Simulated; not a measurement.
## Run report: WSe, single-point calculation

- system: WSe (P6₃/mmc, 4 atoms in the cell)
- method: DFT r2SCAN+U, scalar-relativistic, plane waves, PAW, Ueff = 6.2 eV on W d

The structure was built on a prototype by a generator; it need not be a known phase. The run did not end well. It belongs to a series of runs on one base structure; here: volume fm: 0.96 V/V0.

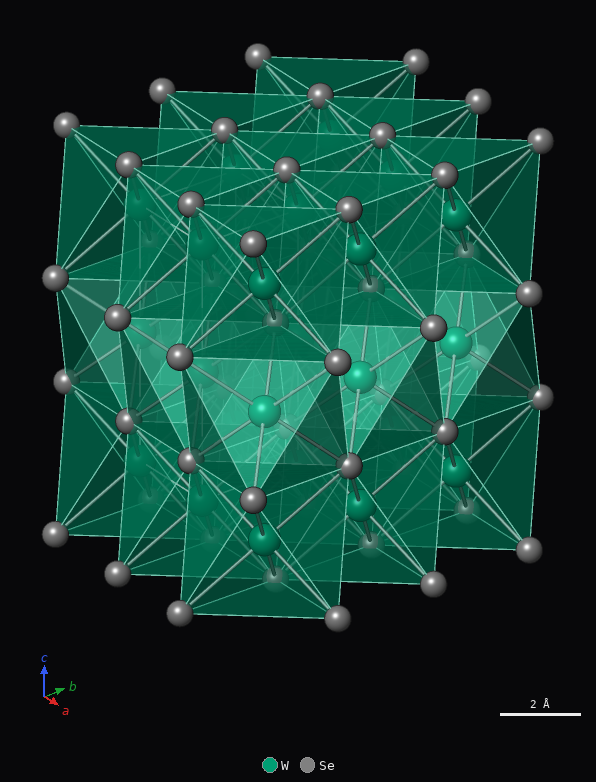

*The structure (polyhedral view of the cell of the calculation, repeated 2 × 2 × 1, seen slightly off an axis; polyhedra are completed across the faces of the cell). An atom can appear more than once, as a periodic image.*

The input
```yaml
crystal:
  lattice:
    - [3.9826929149, 0.0, 0.0]
    - [-1.9913464574, 3.4491132397, 0.0]
    - [0.0, 0.0, 6.6618750129]
  atoms:
    - { symbol: W, position: [0.0, 0.0, 0.0], spin: 1.0 }
    - { symbol: W, position: [0.0, 0.0, 0.5], spin: 1.0 }
    - { symbol: Se, position: [0.3333333333, 0.6666666667, 0.25] }
    - { symbol: Se, position: [0.6666666667, 0.3333333333, 0.75] }
basis:
  ecutwfc: 500
kpoints:
  mp_grid: { grid: [12, 12, 6] }
hamiltonian:
  xc: r2scan
  hubbard: { sites: [{ species: W, l: d, u_eff: 6.2 }] }
scf:
  occupations: { method: gaussian, width: 0.1 }
output:
  forces: true
  stress: true
  eigenvalues: true
  populations: true
magnetization:
  spin_polarized: true
```

Command:
```bash
dft run input.yaml --threads 1 --pin off --max-ram 2560MiB --backend cpu --events-out ev --progress --plain --runs-dir out
```

Output
```
W: projections on atomic orbitals take those of the free atom [Kr 4d10 4f14] 5s2 5p6 5d4 6s2, of charge +0.00 (hamiltonian.pseudopotentials.projection_atoms); the dataset's partial waves leave at most 6.5e-5 of an orbital's norm unspanned inside its sphere
Se: projections on atomic orbitals take those of the free atom [Ar] 3d10 4s2 4p4, of charge +0.00 (hamiltonian.pseudopotentials.projection_atoms); the dataset's partial waves leave at most 2.3e-6 of an orbital's norm unspanned inside its sphere
Engine: dft, aarch64-unknown-linux-gnu
Pseudopotentials: kind: paw
Pseudopotential: W, paw, valence charge 14, recommended cutoff 500 eV (meta_gga), W.paw
Pseudopotential: Se, paw, valence charge 16, recommended cutoff 500 eV (meta_gga), Se.paw
Functional definition: r2SCAN
  parameter k0 = 0.174
  parameter k1 = 0.065
  parameter a1 = 4.9479
  exchange = r2scan_x(k0 = k0, k1 = k1, a1 = a1)
  correlation = r2scan_c
Crystal: 4 atoms, lattice volume = 91.513 Å³
Basis set: ecut = 500 eV, 2335 PW (Γ), exchange–correlation on 120×120×200 points (64 copies of the dense FFT grid, shifted against one another)
Bands: 38, of which v1, the nominal top of the filled ones, is band 30 counted from 1 (29 counted from 0)
Symmetry: 24 space group operations
Space group: P63/mmc (ITA 194), of the structure as read, at distance tolerance 4.5e-5 Å
Magnetic group: BNS 194.263 (UNI 1493), of the structure as read, at distance tolerance 4.5e-5 Å
k-points: 76 of 864
Non-local potential: W, projectors of the file, l = 0: 3, l = 1: 2, l = 2: 2, l = 3: 1
Non-local potential: Se, projectors of the file, l = 0: 2, l = 1: 2, l = 2: 3, l = 3: 1
PAW form: soft (Blöchl's): semilocal exchange-correlation on the pseudo side does not see the compensation charge
PAW frozen core: W, regenerated for the run's functional (the file was generated under x = pbe(κ = 0.804, μ = 0.2195149727645171), c = pbe(β = 0.06672455060314922))
PAW frozen core: Se, regenerated for the run's functional (the file was generated under x = pbe(κ = 0.804, μ = 0.2195149727645171), c = pbe(β = 0.06672455060314922))
PAW one-centre angular grid: W, 590 points (default); XC on 160 Gauss nodes
PAW one-centre angular grid: Se, 590 points (default); XC on 160 Gauss nodes
Initial density: superposition of atomic densities (chi_scale 0.1, normalization cell)
Starting moments: Σ|m| = 2 μB on 2 of 4 sites
Initial wavefunctions: pseudopotential atomic-orbital guess
Functional: x = r2scan, c = r2scan; τ floored in thin density (d = 2e-4 eV/Å³)
iter 1 solved again at ethr=6.50e-4 eV; its pass at ethr=3.10e-3 eV (dr2=3.90e-1 eV) is discarded
SCF iter   1: F=—  HF=-31730.663983 eV  |F-HF|=—  |Δ(HF+E_count)|=         —  Δρ=3.38e-2 (↑2.97e-2 ↓3.38e-2)  dr2=3.91e-1  dr2_τ=1.16e-1  dr2_m=7.13e-1  M=4.658 μB ∫|m|=4.744 μB  β_m=1.00  ethr=6.50e-4  ⟨swp⟩=1.0  Hψ=28779  notcnv=0
preconditioner: auto → Kerker (q_TF=auto, 2.543 Å⁻¹)  [metal: Δε(μ)=0.006 eV  Ē_g=7.557 eV  σ=0.100 eV  W_gap=0.03  n_scr=22 (ndim 8)  ℏωp=19.0 eV  f_vac=0.000  D(μ)=5.72/eV (n_scr^D=54)]
spin=Collinear: Kerker preconditioning applied to the charge; magnetization (m = ρ↑ − ρ↓) channel mixes plain (no charge-response kernel on spin).
SCF iter   2: F=—  HF=-31734.379171 eV  |F-HF|=—  |Δ(HF+E_count)|=    3.72e0  Δρ=2.38e-2 (↑2.38e-2 ↓2.14e-2)  dr2=2.37e-1  dr2_τ=4.38e-2  dr2_m=3.41e-1  M=6.417 μB ∫|m|=6.656 μB  β_m=1.00  ethr=6.50e-4  ⟨swp⟩=3.0  Hψ=11715  notcnv=0  κ⁻¹=1.0e0(r=1)
SCF iter   3: F=—  HF=-31736.600911 eV  |F-HF|=—  |Δ(HF+E_count)|=    2.22e0  Δρ=1.55e-2 (↑1.55e-2 ↓1.09e-2)  dr2=2.28e-1  dr2_τ=1.22e-2  dr2_m=8.89e-2  M=7.150 μB ∫|m|=7.566 μB  β_m=1.00  ethr=3.95e-4  ⟨swp⟩=2.4  Hψ=10753  notcnv=0  defer=226  κ⁻¹=4.0e-2(r=2)
SCF iter   4: F=—  HF=-31737.918185 eV  |F-HF|=—  |Δ(HF+E_count)|=    1.32e0  Δρ=1.01e-2 (↑1.01e-2 ↓8.17e-3)  dr2=1.43e-1  dr2_τ=4.33e-3  dr2_m=4.00e-2  M=7.683 μB ∫|m|=8.169 μB  β_m=1.00  ethr=3.80e-4  ⟨swp⟩=2.2  Hψ=8626  notcnv=0  defer=235  κ⁻¹=5.2e-3(r=3)
SCF iter   5: F=—  HF=-31738.851599 eV  |F-HF|=—  |Δ(HF+E_count)|=   9.33e-1  Δρ=5.42e-3 (↑4.05e-3 ↓5.42e-3)  dr2=3.92e-2  dr2_τ=1.12e-3  dr2_m=1.27e-2  M=8.000 μB ∫|m|=8.556 μB  β_m=1.00  ethr=2.39e-4  ⟨swp⟩=2.3  Hψ=10251  notcnv=0  defer=280  κ⁻¹=2.8e-3(r=4)
SCF iter   6: F=—  HF=-31739.417083 eV  |F-HF|=—  |Δ(HF+E_count)|=   5.65e-1  Δρ=2.16e-3 (↑2.16e-3 ↓2.11e-3)  dr2=5.23e-3  dr2_τ=1.98e-4  dr2_m=2.58e-3  M=8.000 μB ∫|m|=8.714 μB  β_m=1.00  ethr=6.54e-5  ⟨swp⟩=2.1  Hψ=9285  notcnv=0  defer=307  κ⁻¹=5.2e-4(r=5)
SCF iter   7: F=—  HF=-31739.717160 eV  |F-HF|=—  |Δ(HF+E_count)|=   3.00e-1  Δρ=2.62e-3 (↑2.62e-3 ↓1.06e-3)  dr2=1.07e-2  dr2_τ=2.61e-4  dr2_m=1.73e-3  M=8.000 μB ∫|m|=8.830 μB  β_m=1.00  ethr=8.72e-6  ⟨swp⟩=2.5  Hψ=11166  notcnv=0  defer=311  κ⁻¹=3.6e-4(r=6)
SCF iter   8: F=—  HF=-31739.874027 eV  |F-HF|=—  |Δ(HF+E_count)|=   1.57e-1  Δρ=1.41e-3 (↑1.41e-3 ↓1.08e-3)  dr2=2.00e-3  dr2_τ=6.23e-5  dr2_m=4.45e-4  M=8.000 μB ∫|m|=8.892 μB  β_m=1.00  ethr=8.72e-6  ⟨swp⟩=2.5  Hψ=11674  notcnv=0  defer=328  κ⁻¹=3.0e-5(r=7)
SCF iter   9: F=—  HF=-31739.959475 eV  |F-HF|=—  |Δ(HF+E_count)|=   8.54e-2  Δρ=1.14e-3 (↑1.14e-3 ↓8.06e-4)  dr2=1.53e-3  dr2_τ=2.36e-5  dr2_m=3.30e-4  M=8.000 μB ∫|m|=8.944 μB  β_m=1.00  ethr=3.33e-6  ⟨swp⟩=2.5  Hψ=9509  notcnv=0  defer=328  κ⁻¹=3.0e-5(r=8)
SCF iter  10: F=—  HF=-31740.005952 eV  |F-HF|=—  |Δ(HF+E_count)|=   4.65e-2  Δρ=1.17e-3 (↑1.17e-3 ↓6.17e-4)  dr2=2.41e-3  dr2_τ=2.70e-5  dr2_m=2.64e-4  M=8.000 μB ∫|m|=8.986 μB  β_m=1.00  ethr=2.54e-6  ⟨swp⟩=2.0  Hψ=7084  notcnv=0  defer=328  κ⁻¹=2.2e-5(r=8)
SCF iter  11: F=—  HF=-31740.032760 eV  |F-HF|=—  |Δ(HF+E_count)|=   2.68e-2  Δρ=1.49e-3 (↑1.49e-3 ↓4.16e-4)  dr2=6.12e-3  dr2_τ=4.87e-5  dr2_m=2.79e-4  M=8.000 μB ∫|m|=9.024 μB  β_m=1.00  ethr=2.54e-6  ⟨swp⟩=2.0  Hψ=9225  notcnv=0  defer=324  κ⁻¹=8.6e-6(r=8)
SCF iter  12: F=—  HF=-31740.048466 eV  |F-HF|=—  |Δ(HF+E_count)|=   1.57e-2  Δρ=1.87e-3 (↑1.87e-3 ↓8.09e-4)  dr2=1.16e-2  dr2_τ=3.21e-5  dr2_m=2.67e-4  M=8.000 μB ∫|m|=9.052 μB  β_m=1.00  ethr=2.54e-6  ⟨swp⟩=2.0  Hψ=7025  notcnv=0  defer=324  κ⁻¹=3.4e-6(r=8)
SCF iter  13: F=—  HF=-31740.058385 eV  |F-HF|=—  |Δ(HF+E_count)|=   9.92e-3  Δρ=2.38e-3 (↑2.38e-3 ↓1.20e-3)  dr2=1.95e-2  dr2_τ=4.11e-5  dr2_m=3.35e-4  M=8.000 μB ∫|m|=9.074 μB  β_m=1.00  ethr=2.54e-6  ⟨swp⟩=2.1  Hψ=7117  notcnv=0  defer=324  κ⁻¹=1.8e-7(r=8)
SCF iter  14: F=—  HF=-31740.063715 eV  |F-HF|=—  |Δ(HF+E_count)|=   5.33e-3  Δρ=2.49e-3 (↑2.49e-3 ↓1.40e-3)  dr2=2.32e-2  dr2_τ=3.46e-5  dr2_m=3.11e-4  M=8.000 μB ∫|m|=9.090 μB  β_m=1.00  ethr=2.54e-6  ⟨swp⟩=1.8  Hψ=5987  notcnv=0  defer=324  κ⁻¹=3.3e-7(r=8)
SCF iter  15: F=—  HF=-31740.067986 eV  |F-HF|=—  |Δ(HF+E_count)|=   4.27e-3  Δρ=2.80e-3 (↑2.80e-3 ↓1.62e-3)  dr2=2.99e-2  dr2_τ=4.46e-5  dr2_m=3.71e-4  M=8.000 μB ∫|m|=9.104 μB  β_m=1.00  ethr=2.54e-6  ⟨swp⟩=1.5  Hψ=6142  notcnv=0  defer=324  κ⁻¹=2.5e-6(r=8)
SCF iter  16: F=—  HF=-31740.069762 eV  |F-HF|=—  |Δ(HF+E_count)|=   1.78e-3  Δρ=2.83e-3 (↑2.83e-3 ↓1.73e-3)  dr2=3.19e-2  dr2_τ=4.24e-5  dr2_m=3.44e-4  M=8.000 μB ∫|m|=9.114 μB  β_m=1.20  ethr=2.54e-6  ⟨swp⟩=1.0  Hψ=5427  notcnv=0  defer=324
Mixer restart at iter 16: flushing history
spin-set hold released at iteration 16 (site moments' squared step at or under half its running peak, from the soft ceiling on): the magnetisation degrees of freedom join the quasi-Newton model from the next iteration; the mixer history was flushed
SCF iter  17: F=—  HF=-31740.065705 eV  |F-HF|=—  |Δ(HF+E_count)|=   4.06e-3  Δρ=1.84e-3 (↑1.58e-3 ↓1.84e-3)  dr2=1.84e-2  dr2_τ=4.57e-5  dr2_m=3.67e-5  M=8.000 μB ∫|m|=9.119 μB  β_m=1.20  ethr=2.54e-6  ⟨swp⟩=2.5  Hψ=10108  notcnv=0  defer=324  κ⁻¹=1.0e0(r=1)
SCF iter  18: F=—  HF=-31740.061438 eV  |F-HF|=—  |Δ(HF+E_count)|=   4.27e-3  Δρ=5.16e-4 (↑4.42e-4 ↓5.16e-4)  dr2=4.90e-4  dr2_τ=3.36e-5  dr2_m=3.89e-5  M=8.000 μB ∫|m|=9.115 μB  β_m=1.20  ethr=2.54e-6  ⟨swp⟩=2.8  Hψ=11258  notcnv=0  defer=322  κ⁻¹=3.2e-2(r=2)
SCF iter  19: F=—  HF=-31740.061607 eV  |F-HF|=—  |Δ(HF+E_count)|=   1.69e-4  Δρ=3.32e-4 (↑3.32e-4 ↓3.25e-4)  dr2=2.51e-4  dr2_τ=6.61e-6  dr2_m=1.52e-6  M=8.000 μB ∫|m|=9.112 μB  β_m=1.20  ethr=8.16e-7  ⟨swp⟩=2.0  Hψ=9591  notcnv=0  defer=318  κ⁻¹=5.1e-3(r=3)
```

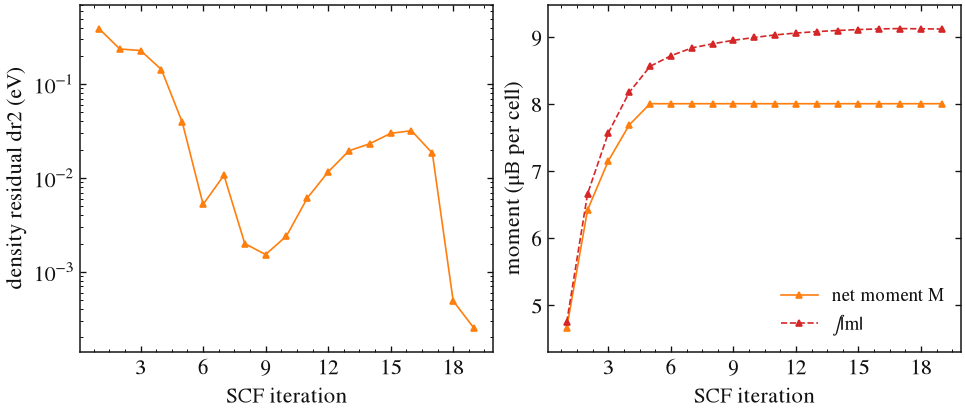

*Convergence of the self-consistent field: density residual dr2 and magnetic moment against the SCF iteration.*

The run ended after 19 iterations. The net moment goes from 4.7 to 8.0 μB per cell.

```
Error: SIGTERM received: cancelled by the caller after 19 completed SCF iterations
```

What the run reported

| quantity | value |
| --- | --- |
| outcome | stopped at the time limit |
| space group (tolerance 0.01 Å) | P6₃/mmc (194) |
| hardware | 1 thread of Arm Neoverse V1, 24 GiB of memory available, shared host |
| wall time | 1.9 min |
| peak memory | 0.94 GiB |

Diagnosis

The run was cut off by its time limit, so the output is incomplete. The electronic state found may not be the lowest one.
